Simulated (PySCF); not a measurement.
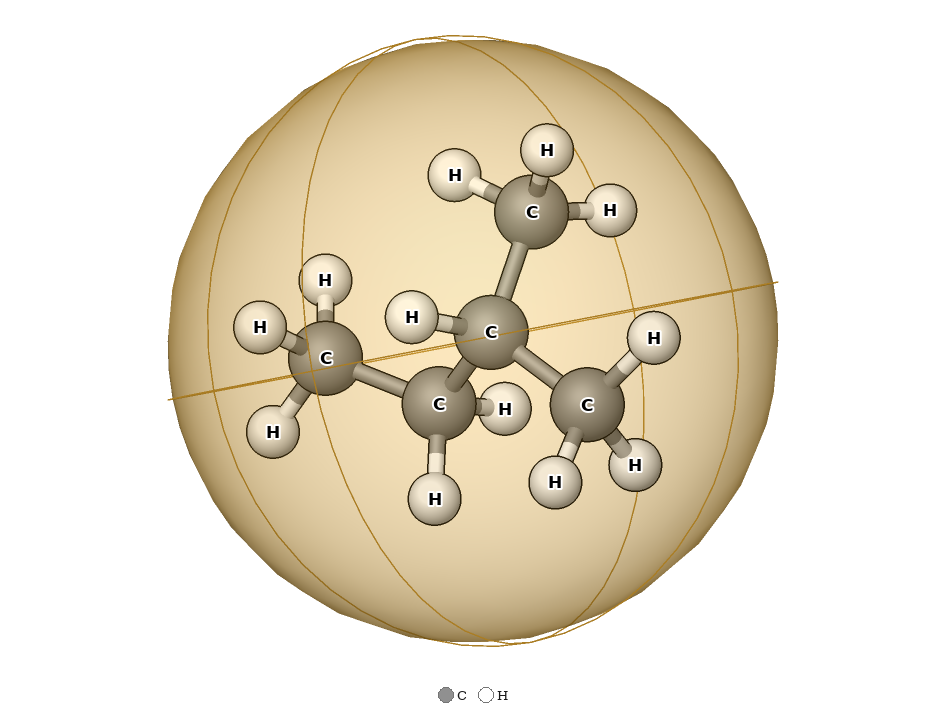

The ellipsoid shows the static dipole polarisability: its half-axes are proportional to the principal values. Geometry: a distorted geometry made from a computed GFN2-xTB structure, not a minimum. Level of theory: B3LYP/def2-SVPD (PySCF 2.14.0).

How large and how anisotropic is the polarisability?

Answer. Principal values 59.5, 67.0, 72.1 bohr³; mean 66.2 bohr³ (9.81 Å³); anisotropy 11.0 bohr³, so the longest axis is 1.21 times the shortest.

The TDDFT B3LYP/def2-SVPD run behind this (17 atoms in its input) took 27 s of wall time on one thread (processor not recorded).
